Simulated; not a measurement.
## A series of single points on SrNbO₃

System: SrNbO₃ (Pm-3m, 5 atoms in the cell).
Method: DFT PBE, scalar-relativistic, plane waves, PAW, no spin polarisation.

The 6 runs differ only in the geometry, by an even scaling of the cell at fixed fractional positions. The structure was made by a generator, so it may or may not be a known phase.

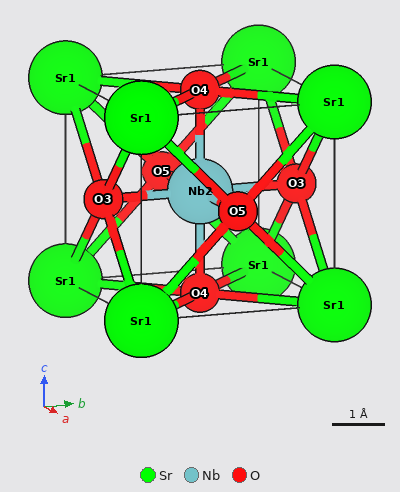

Figure 1. The structure of run 4 (ball-and-stick view of the cell of the calculation, seen slightly off an axis; atoms are numbered from 1 in the order of the input).

## Input of run 4
```yaml
crystal:
  lattice:
    - [4.0206919012, 0.0, 0.0]
    - [0.0, 4.0206919012, 0.0]
    - [0.0, 0.0, 4.0206919012]
  atoms:
    - { symbol: Sr, position: [0.0, 0.0, 0.0] }
    - { symbol: Nb, position: [0.5, 0.5, 0.5] }
    - { symbol: O, position: [0.5, 0.0, 0.5] }
    - { symbol: O, position: [0.5, 0.5, 0.0] }
    - { symbol: O, position: [0.0, 0.5, 0.5] }
basis:
  ecutwfc: 420
kpoints:
  mp_grid: { grid: [10, 10, 10] }
hamiltonian:
  xc: pbe
scf:
  occupations: { method: gaussian, width: 0.1 }
output:
  forces: true
  stress: true
  eigenvalues: true
```

Command:
```bash
dft run input.yaml --threads 1 --pin off --max-ram 2560MiB --backend cpu --events-out ev --progress --plain --runs-dir out
```

Lattice vectors (Å) and fractional positions of run 4:
```
   4.020692    0.000000    0.000000
   0.000000    4.020692    0.000000
   0.000000    0.000000    4.020692
Sr  0.000000  0.000000  0.000000
Nb  0.500000  0.500000  0.500000
O   0.500000  0.000000  0.500000
O   0.500000  0.500000  0.000000
O   0.000000  0.500000  0.500000
```

Run 3 differs from it as follows:
```diff
-    - [4.0206919012, 0.0, 0.0]
-    - [0.0, 4.0206919012, 0.0]
-    - [0.0, 0.0, 4.0206919012]
+    - [3.9788066479, 0.0, 0.0]
+    - [0.0, 3.9788066479, 0.0]
+    - [0.0, 0.0, 3.9788066479]
```

## Results, with one run withheld

| run | volume per atom (Å³) | free energy per atom, from the lowest run given (meV) | pressure (GPa) |
| --- | --- | --- | --- |
| 1 | 11.794 | 125.36 | 29.38 |
| 2 | 12.196 | 63.57 | 20.15 |
| 3 | 12.598 | ? | ? |
| 4 | 13.000 | 0.77 | 5.66 |
| 5 | 13.804 | 0.00 | −4.79 |
| 6 | 14.206 | 17.29 | −8.87 |

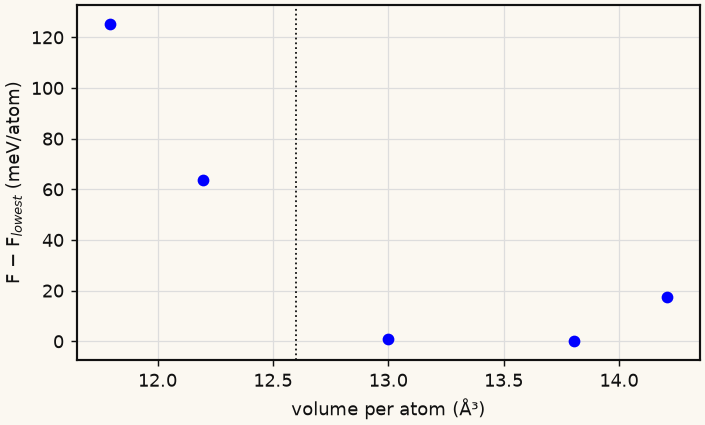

Figure 2. Free energy per atom of the runs given; the dotted line marks run 3.

What should run 3 give?

A cubic polynomial in V^(−2/3) (the Birch–Murnaghan form), fitted to the 5 runs given, misses them by at most 0.01 meV per atom. With x = V^(−2/3) − 0.18137 Å⁻², it reads F = 2.8108 + 4338.9 x + 5.2667e+05 x² + 5.3502e+05 x³ (meV per atom). At run 3 it gives 23.11 meV per atom, and the run itself gives 23.11. The slope of the fit gives a pressure −dF/dV of 12.31 GPa there, and the run prints 12.31 GPa. The fit has its minimum at 13.403 Å³ per atom, where V d²F/dV² gives 174 GPa: the bulk modulus at this level, since symmetry fixes the shape and the positions.

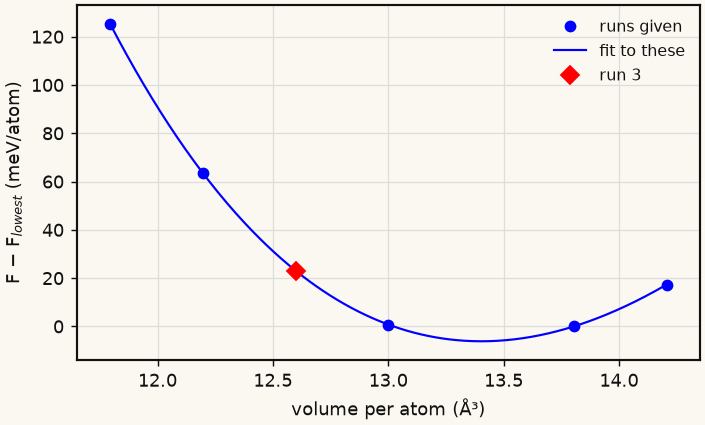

Figure 3. The fit and the withheld run.

## Output, shortened to warnings, some set-up lines, iterations and results (run 3)
```
Basis set: ecut = 420 eV, 1237 PW (Γ), exchange–correlation on 54×54×54 points (8 copies of the dense FFT grid, shifted against one another)
Symmetry: 48 space group operations
k-points: 56 of 1000
Initial density: superposition of atomic densities (neutral atoms: chi_scale 0, normalization atom), corrected by the library's trained network
[...]
SCF iter   1: F=—  HF=-9805.375849 eV  |F-HF|=—  |Δ(HF+E_count)|=         —  Δρ=1.91e-3  dr2=1.01e-3  ethr=1.77e-3  ⟨swp⟩=6.9  Hψ=7659  notcnv=0
SCF iter   2: F=—  HF=-9805.377722 eV  |F-HF|=—  |Δ(HF+E_count)|=   1.87e-3  Δρ=9.01e-4  dr2=3.59e-4  ethr=2.46e-6  ⟨swp⟩=3.2  Hψ=3402  notcnv=0  defer=2
SCF iter   3: F=—  HF=-9805.377801 eV  |F-HF|=—  |Δ(HF+E_count)|=   7.91e-5  Δρ=4.45e-4  dr2=8.23e-5  ethr=8.75e-7  ⟨swp⟩=2.0  Hψ=2101  notcnv=0  defer=2
SCF iter   4: F=—  HF=-9805.379013 eV  |F-HF|=—  |Δ(HF+E_count)|=   1.21e-3  Δρ=2.57e-4  dr2=5.11e-5  ethr=2.01e-7  ⟨swp⟩=2.0  Hψ=2270  notcnv=0  defer=2
SCF iter   5: F=—  HF=-9805.379010 eV  |F-HF|=—  |Δ(HF+E_count)|=   2.83e-6  Δρ=8.63e-5  dr2=7.47e-6  ethr=1.25e-7  ⟨swp⟩=2.1  Hψ=1887  notcnv=0  defer=2
SCF iter   6: F=—  HF=-9805.379009 eV  |F-HF|=—  |Δ(HF+E_count)|=   1.69e-6  Δρ=2.50e-5  dr2=6.43e-7  ethr=1.82e-8  ⟨swp⟩=2.0  Hψ=2022  notcnv=0  defer=2
SCF iter   7: F=—  HF=-9805.379008 eV  |F-HF|=—  |Δ(HF+E_count)|=   1.33e-7  Δρ=1.25e-5  dr2=1.73e-7  ethr=1.57e-9  ⟨swp⟩=2.2  Hψ=1808  notcnv=0  defer=2
SCF iter   8: F=-9805.379008 eV  HF=-9805.379008 eV  |F-HF|=2.89e-8  |Δ(HF+E_count)|=   4.42e-8  Δρ=5.78e-6  dr2=3.58e-8  ethr=2.44e-10  ⟨swp⟩=8.3  Hψ=6109  notcnv=0
SCF 1 converged in 8 iterations: F = -9805.379008 eV  dr2 = 3.58e-8
SCF converged after 8 iterations
Free energy (F): -9805.379008 eV
Harris-Foulkes:  -9805.379008 eV  (|F-HF|=2.89e-8)
Internal energy: -9805.370452 eV  (E = F + TS)
E sigma→0 (E₀):  -9805.374730 eV
Entropy (-TS):   -0.008556 eV (-1.711 meV/atom)
Fermi energy:    14.308808 eV
--- Per-component energies (eV) ---
  E_band       = -138.039730
  E_kinetic    = 1175.746094
  E_local      = -2393.545774  (includes V_loc(G=0)·N_el)
  E_nonlocal   = 462.574801
  E_hartree    = 767.759818
  E_xc         = -574.748516
  E_vxc        = -663.535877  (∫ρ·V_xc dr)
  E_paw        = -6241.868054  (= ΣΔE_a)
  E_vpaw       = -254.812293  (= ΣTr[D̂ρ^β])
  E_aug_tail   = 0.007360  (compensation charges beyond the density's cutoff)
  E_ewald      = -3001.296182
  E_smearing   = -0.008556  (= −TS)
  E_closure    = 0.000000  (closes the sum)
  Σ components = -9805.379008   (vs F -9805.379008, Δ=0.00e0)
--- Forces (eV/Å), atoms counted from 1 ---
  atom   1  Sr    -0.00000000     0.00000000    -0.00000000
  atom   2  Nb     0.00000000    -0.00000000    -0.00000000
  atom   3  O      0.00000000    -0.00000000     0.00000000
  atom   4  O      0.00000000    -0.00000000    -0.00000000
  atom   5  O      0.00000000     0.00000000     0.00000000
  max |Σ_I F_I| component: 4.24e-29 eV/Å
--- Stress (GPa, compression-positive) ---
       12.311482       0.000000       0.000000
        0.000000      12.311482      -0.000000
       -0.000000       0.000000      12.311482
  P = ⅓ Tr σ = 12.3115 GPa (123.115 kbar)
```

Notes: The cell holds an odd number of electrons but the run has no spin polarisation, so it comes out as a metal.

Run times: 6 timed runs behind this (PBE single point; inputs of 5 atoms) took 5.7 to 6.5 s of wall time each (median 6 s), on one thread of Arm Neoverse V1. The hosts were shared, and the program was a development build.
